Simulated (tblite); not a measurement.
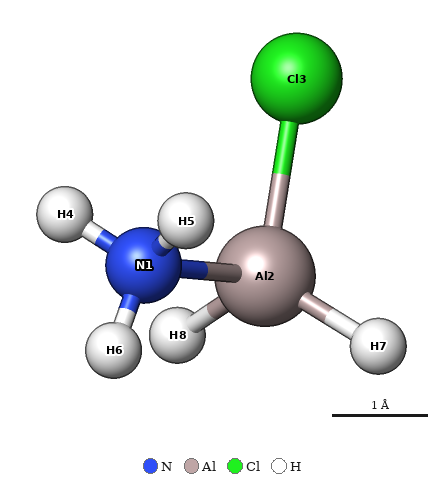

*The structure (ball-and-stick view, seen at a tilt; atoms are numbered from 1 in the order of the input). Sticks mark near contacts.*

Frequency calculation of AlNH$_{5}$Cl

System: AlNH$_{5}$Cl.
Method: GFN1-xTB, R-SCC (tblite 0.8.0).

The geometry was optimised with GFN1-xTB.

The input (calc.py):
```python
import json
import numpy as np
from tblite.interface import Calculator
from tblite.interface import symbols_to_numbers
from ase.data import atomic_masses

symbols = list(map(str, np.loadtxt("input.xyz", skiprows=2, usecols=0, dtype=str, ndmin=1)))
numbers = np.array(symbols_to_numbers(symbols))
positions = np.loadtxt("input.xyz", skiprows=2, usecols=(1, 2, 3), ndmin=2) / 0.5291772

tb = Calculator("GFN1-xTB", numbers, positions, charge=0, uhf=0)
tb.set("verbosity", 0)
tb.set("accuracy", 0.01)
result = tb.singlepoint()
h = 0.005  # bohr
n = positions.size
H, D = np.zeros((n, n)), np.zeros((n, 3))
for a in range(n):
    g, d = [], []
    for sign in (1, -1):
        x = positions.ravel().copy()
        x[a] += sign * h
        tb.update(x.reshape(-1, 3))
        y = tb.singlepoint()
        g.append(y.get('gradient').ravel())
        d.append(y.get('dipole'))
    H[a], D[a] = (g[0] - g[1]) / (2 * h), (d[0] - d[1]) / (2 * h)
mass = np.repeat(atomic_masses[numbers], 3)
H = (H + H.T) / 2 / np.sqrt(np.outer(mass, mass))
# project out translations and rotations
com = positions - atomic_masses[numbers] @ positions / atomic_masses[numbers].sum()
T = [np.tile(v, len(numbers)) for v in np.eye(3)] + [np.cross(com, v).ravel() for v in np.eye(3)]
U, sv, _ = np.linalg.svd((np.array(T) * np.sqrt(mass)).T)
Q = U[:, (sv > 1e-3 * sv.max()).sum():]
w, V = np.linalg.eigh(Q.T @ H @ Q)
freq = np.sign(w) * np.sqrt(np.abs(w)) * 5140.487
inten = (((Q @ V).T / np.sqrt(mass)) @ D) ** 2
inten = inten.sum(axis=1) * 974.88
print(f"E = {result.get('energy'):.8f} Eh, max gradient {np.abs(result.get('gradient')).max():.2e} Eh/bohr")
print("mode   frequency/cm^-1   IR/(km/mol)")
for i, (v, s) in enumerate(zip(freq, inten), 1):
    print(f"{i:4d} {v:14.2f} {s:14.3f}")
zpe = freq[freq > 0].sum() / 2 / 219474.63
print(f"imaginary modes: {(freq < -10).sum()}, zero-point energy {zpe:.6f} Eh = {zpe * 2625.4996:.4f} kJ/mol")
out = {k: np.asarray(result.get(k)).tolist() for k in ("energy", "gradient", "charges", "dipole", "orbital-energies", "orbital-occupations")}
out.update(symbols=symbols, positions=(positions * 0.529177210903).tolist(), frequencies=freq.tolist(), intensities=inten.tolist(), zpe=zpe)
json.dump(out, open("results.json", "w"))
```

File input.xyz:
```
8

N     -0.681660     0.668551    -0.348346
Al     0.587983    -0.735309     0.529247
Cl     2.140120    -0.701520    -0.921055
H     -0.963894     0.380528    -1.275956
H     -0.221376     1.562403    -0.458965
H     -1.531632     0.844658     0.169400
H      0.949578    -0.028802     1.833233
H     -0.279120    -1.990519     0.472452
```

Run on 1 thread of Intel Xeon @ 2.70GHz, 189 GiB of memory available, shared host.

Launch command:
```bash
python calc.py
```

Output:
```
E = -11.55887640 Eh, max gradient 1.90e-05 Eh/bohr
mode   frequency/cm^-1   IR/(km/mol)
   1          72.59          0.066
   2         138.20         15.116
   3         321.43         22.346
   4         330.84         92.742
   5         389.41         60.378
   6         473.33        187.960
   7         524.34        279.830
   8         562.33         68.245
   9         652.66        478.891
  10         749.45        528.433
  11        1250.16        407.535
  12        1571.88         53.381
  13        1574.90         60.913
  14        1757.96        826.571
  15        1789.18        162.206
  16        3425.87         21.383
  17        3504.29          1.268
  18        3514.45          1.276
imaginary modes: 0, zero-point energy 0.051494 Eh = 135.1974 kJ/mol
```

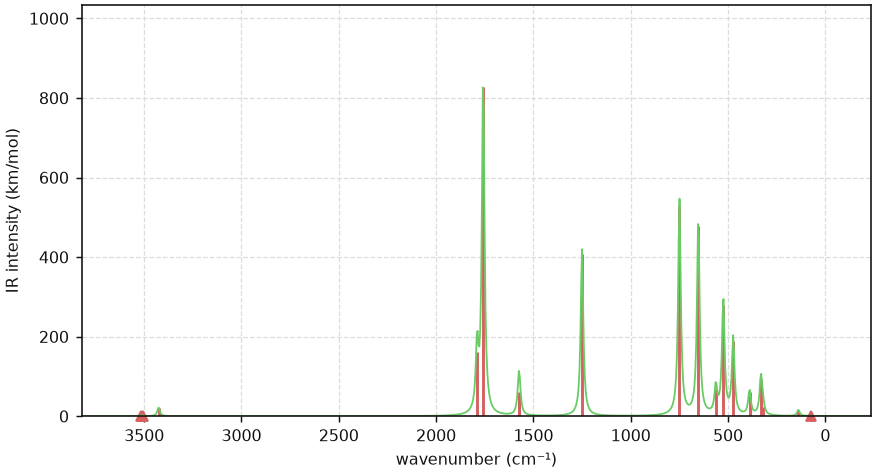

*Harmonic infrared spectrum, unscaled: sticks (degenerate modes added up, dark ones marked on the axis) with a Lorentzian envelope of 16 cm⁻¹ full width, scaled to the tallest stick.*

18 modes from 73 to 3514 cm⁻¹, none imaginary. The strongest line is at 1758 cm⁻¹ (827 km/mol).

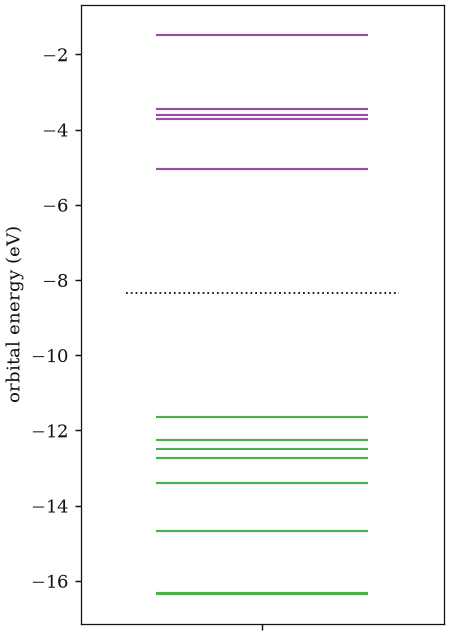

*Orbital energies near the frontier; the dotted line parts filled from empty levels, and levels within 0.02 eV of each other stand side by side.*

Highest filled −11.64 eV, lowest empty −5.04 eV, 6.60 eV apart.

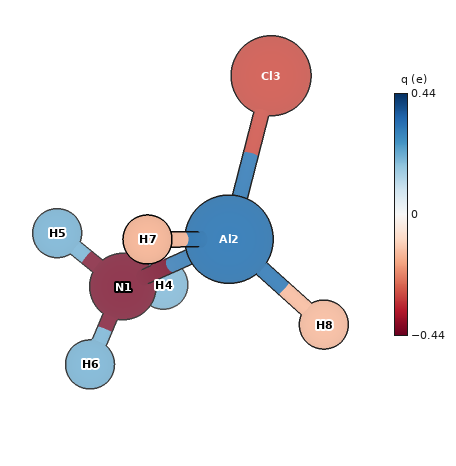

*Mulliken charges, as the colour of each atom (ball-and-stick view, seen at a tilt; atoms are numbered from 1 in the order of the input).*

By element: N −0.42, Al +0.31, Cl −0.28 and H −0.14 to +0.23 e.

Key numbers:

- outcome: converged
- total energy: −11.558876 hartree
- basis functions: 32
- largest force: 0.001 eV/Å
- HOMO: −11.64 eV
- LUMO: −5.04 eV
- zero-point energy: 0.051494 hartree
- dipole moment: 7.24 D
- wavenumbers, lowest and highest: 73 and 3514 cm⁻¹
- wall time: 0.65 s
- peak memory: 0.067 GiB
